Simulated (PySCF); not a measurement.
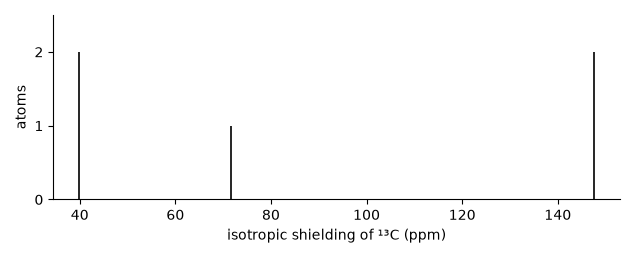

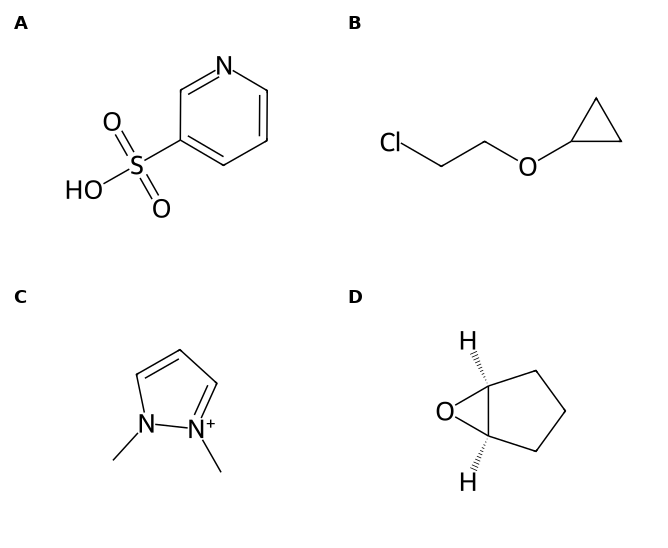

The sticks are computed shieldings of one of the molecules, for one fixed geometry (PBE0-D3(BJ)/def2-SVP) with near-equal lines merged to their mean. Low shielding means a high chemical shift. Method: GIAO PBE0/pcSseg-1 NMR shielding, non-relativistic, IEF-PCM dimethylsulfoxide (PySCF 2.14.0).

Question: Match the spectrum to a structure.

Answer: C, `Cn1ccc[n+]1C`. Its 5 C atoms give lines at 39.8 (2 atoms), 71.7, 147.5 (2 atoms) ppm.

Timing: 4 timed runs behind this (PBE0/pcSseg-1 NMR shielding; inputs of 14 to 16 atoms) needed 33 to 89 s of wall time each, on one thread (processor not recorded).
